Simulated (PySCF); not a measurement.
# SiH4S (SMILES [SiH3]S): levels of theory compared

Wanted: a comparison of 6 runs (wB97X-V/STO-3G, BCCD(T)/STO-3G, CCSDT(Q)/STO-3G, CCSDT/STO-3G, CCSDTQ/STO-3G, CCSD(T)/STO-3G) of SiH4S. Input form: a Python script.

The calculation is run with PySCF 2.14.0.

## 1. The system as given

The species is SiH4S (6 atoms), meant as a singlet with charge 0. As SMILES, `[SiH3]S`. The S2–H6 distance was set to 3.762 Å, away from the relaxed value. At this shape the atoms don't form one bonded unit as the SMILES string has it.

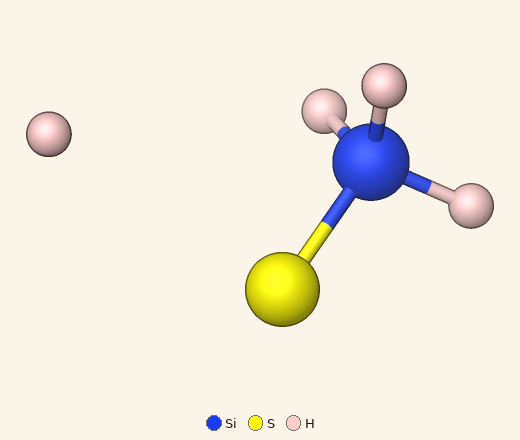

The structure, seen from a chosen angle (silicon blue, sulfur yellow, hydrogen pink).

## 2. A single-point energy at wB97X-V/STO-3G (run 1)

Contents of job.py:

```python
from pyscf import gto, dft

mol = gto.Mole()
mol.atom = '''
Si   0.516365  -2.560037  -0.759102
S    1.593465  -2.309237   1.069698
H   -0.943635  -2.370937  -0.564702
H    0.794765  -3.954937  -1.175602
H    0.985965  -1.615437  -1.804202
H    0.526100   1.263300   1.572300
'''
mol.verbose = 3
mol.basis = 'sto-3g'
mol.charge = 0
mol.spin = 0
mol.max_memory = 1860
mol.build()

calc0 = dft.RKS(mol, xc='wb97x-v')
calc0.conv_tol = 1e-10
calc0.grids.level = 5
calc0.nlcgrids.level = 1
calc0.kernel()
if not calc0.converged:
    calc0 = calc0.newton().run(calc0.mo_coeff, calc0.mo_occ)

energy = calc0.e_tot
print('Final energy', energy)
```

Started as:

```console
OMP_NUM_THREADS=1 python job.py
```

The program printed:

```text
converged SCF energy = -681.903726653576
Final energy -681.9037266535759
```

Run time: 31 s. Hardware: 1 thread of Arm Neoverse V2, shared host; peak memory 0.21 GiB.

## 3. A single-point energy at BCCD(T)/STO-3G (run 2)

Contents of job.py:

```python
from pyscf import gto, cc
from pyscf.cc.bccd import bccd_kernel_

system = gto.M(
    atom='''
Si       0.516365      -2.560037      -0.759102
S        1.593465      -2.309237       1.069698
H       -0.943635      -2.370937      -0.564702
H        0.794765      -3.954937      -1.175602
H        0.985965      -1.615437      -1.804202
H        0.526100       1.263300       1.572300
''',
    charge=0,
    verbose=3,
    max_memory=1860,
    basis='sto-3g',
)

hf = system.RHF()
hf.conv_tol = 1e-10
hf.kernel()
if not hf.converged:
    hf = hf.newton().run(hf.mo_coeff, hf.mo_occ)

mycc = cc.CCSD(hf, frozen=10).run()
mycc = bccd_kernel_(mycc, diis=True)
e_t = mycc.ccsd_t()
etot = mycc.e_tot + e_t
print('E(%s) = %.9f' % ('BCCD(T)', etot))
```

Started as:

```console
OMP_NUM_THREADS=1 python job.py
```

The program printed:

```text
SCF not converged.
SCF energy = -680.710714367122
converged SCF energy = -680.730148914052
E(CCSD) = -681.0495142994785  E_corr = -0.3193653854266251
BCCD loop starts.

[... 27 lines left out ...]
CCSD converged
[... 30 lines left out ...]
CCSD converged
[... 24 lines left out ...]
CCSD converged
[... 22 lines left out ...]
CCSD converged
[... 20 lines left out ...]
CCSD converged
[... 3 lines left out ...]
******** <class 'pyscf.cc.ccsd.CCSD'> ********
CC2 = 0
CCSD nocc = 7, nmo = 12
frozen orbitals 10
max_cycle = 50
direct = 0
conv_tol = 1e-07
conv_tol_normt = 1e-05
diis_space = 6
diis_start_cycle = 0
diis_start_energy_diff = 1e+09
Init E_corr(CCSD) = -0.321648912481075
cycle = 1  E_corr(CCSD) = -0.321648922873892  dE = -1.03928171e-08  norm(t1,t2) = 2.19162e-05
cycle = 2  E_corr(CCSD) = -0.32164894239277  dE = -1.95188778e-08  norm(t1,t2) = 1.15393e-05
cycle = 3  E_corr(CCSD) = -0.32164891260385  dE = 2.97889196e-08  norm(t1,t2) = 6.05251e-06
CCSD converged
E(CCSD) = -681.0495473538901  E_corr = -0.3216489126038503
BCC iter:    5  E:    -681.049547353890  dE:    1.113e-08  |t1|:    5.385e-07
CCSD(T) correction = -0.00269301847022732
E(BCCD(T)) = -681.052240372
```

Wall time 1.2 s (1 thread of Arm Neoverse V2, shared host); peak memory 0.12 GiB.

Runs 3 to 5 aren't shown in full; the table further down has their settings and results.

## 4. The energy at CCSD(T)/STO-3G (run 6)

Contents of job.py:

```python
from pyscf import gto, scf, cc

mol = gto.M(
    atom=[
    ('Si', (0.516365, -2.560037, -0.759102)),
    ('S', (1.593465, -2.309237, 1.069698)),
    ('H', (-0.943635, -2.370937, -0.564702)),
    ('H', (0.794765, -3.954937, -1.175602)),
    ('H', (0.985965, -1.615437, -1.804202)),
    ('H', (0.526100, 1.263300, 1.572300)),
],
    verbose=3,
    spin=0,
    basis='sto-3g',
    max_memory=1860,
)

mf = scf.RHF(mol)
mf.conv_tol = 1e-10
mf.kernel()
if not mf.converged:
    mf = mf.newton().run(mf.mo_coeff, mf.mo_occ)

mycc = cc.CCSD(mf, frozen=10)
mycc.kernel()
e_t = mycc.ccsd_t()
etot = mycc.e_tot + e_t
print('E(%s) = %.9f' % ('CCSD(T)', etot))
```

Started as:

```console
OMP_NUM_THREADS=1 python job.py
```

The program printed:

```text
SCF not converged.
SCF energy = -680.710714367122
converged SCF energy = -680.730148914052
E(CCSD) = -681.0495142994785  E_corr = -0.3193653854266251
CCSD(T) correction = -0.0033210423069162
E(CCSD(T)) = -681.052835342
```

It took 0.86 s on 1 thread of Arm Neoverse V2, shared host; peak memory 0.12 GiB.

## 5. All runs side by side

| run | level | integration grid | nlc grid | frozen core orbitals | energy (Eh) | dipole moment (D) of the reference | HOMO energy (eV) | LUMO energy (eV) | wall time |
| --- | --- | --- | --- | --- | --- | --- | --- | --- | --- |
| 1 | wB97X-V/STO-3G | 5 | 1 | – | -681.903727 | 1.15 | -4.77 | -0.67 | 31 s |
| 2 | BCCD(T)/STO-3G | – | – | 10 | -681.052240 | – | – | – | 1.2 s |
| 3 | CCSDT(Q)/STO-3G | – | – | 10 | -681.051779 | 1.53 | -3.79 | 0.39 | 1.7 s |
| 4 | CCSDT/STO-3G | – | – | 10 | -681.051781 | 1.53 | -3.79 | 0.39 | 1.3 s |
| 5 | CCSDTQ/STO-3G | – | – | 10 | -681.051727 | 1.53 | -3.79 | 0.39 | 19 s |
| 6 | CCSD(T)/STO-3G | – | – | 10 | -681.052835 | 1.53 | -3.79 | 0.39 | 0.86 s |

## 6. What came out

| quantity | value |
| --- | --- |
| run 6: total energy | -681.05284 Eh |
| run 6: dipole moment (Hartree–Fock density) | 1.53 D |
| run 6: HOMO energy (Hartree–Fock orbitals) | -3.79 eV |
| run 6: LUMO energy (Hartree–Fock orbitals) | 0.39 eV |
| run 6: HOMO–LUMO gap (Hartree–Fock orbitals) | 4.18 eV |
| run 6: correlation energy (10 core orbitals frozen) | -322.7 mEh |
| run 6: (T) correction | -3.32 mEh |
| run 6: T1 diagnostic | 0.020 |

In run 6 the T1 diagnostic is large, so a single reference may not serve. In runs 1, 2, 3, 4, 5, 6 the basis is minimal, so dipoles, gaps and forces are rough. All runs together took 55 s, the longest 31 s.
